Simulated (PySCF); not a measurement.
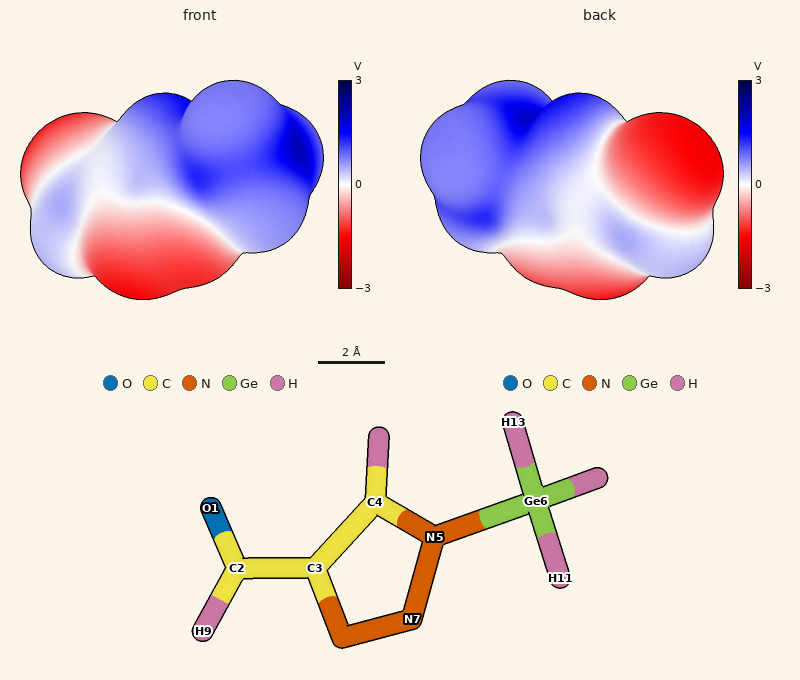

Figure. C$_{3}$H$_{5}$GeN$_{3}$O. The electrostatic potential painted on the density surface at 0.001 e/bohr³, seen from the front and from behind; the colour scale runs from red (negative) to blue (positive). The bare structure is drawn below in the same view.

Geometry: GFN2-xTB.

Level of theory: CAM-B3LYP/def2-SVPD, SCF density, gas phase (PySCF 2.14.0).

| atom | x (Å) | y (Å) | z (Å) |
| --- | --- | --- | --- |
| O | 3.2331 | 1.3739 | 0.0985 |
| C | 2.8223 | 0.3339 | -0.3503 |
| C | 1.4235 | -0.0577 | -0.3942 |
| C | 0.2889 | 0.6180 | 0.0376 |
| N | -0.7363 | -0.1986 | -0.2436 |
| Ge | -2.5773 | -0.1715 | -0.0400 |
| N | -0.2529 | -1.3197 | -0.8189 |
| N | 1.0069 | -1.2428 | -0.9093 |
| H | 3.4936 | -0.4318 | -0.7782 |
| H | 0.1668 | 1.5760 | 0.5006 |
| H | -2.9744 | -1.4567 | -0.6583 |
| H | -2.8368 | -0.0729 | 1.4280 |
| H | -3.0618 | 1.0504 | -0.7510 |

Which sites attract a positive test charge, and which a negative one?

A positive charge is drawn to the negative regions and a negative charge to the positive ones. The most negative region (about −1.6 V, or −37 kcal/mol for a unit charge) lies over O1, the most positive (about +1.9 V, or +44 kcal/mol for a unit charge) over Ge6. O1 is a likely acceptor of a hydrogen bond.

What dipole moment does the calculation give?

Its dipole moment is 5.19 D.

Time and hardware: the TDDFT CAM-B3LYP/def2-SVPD run behind this (13 atoms in its input) took 2.3 min of wall time on one thread (processor not recorded).
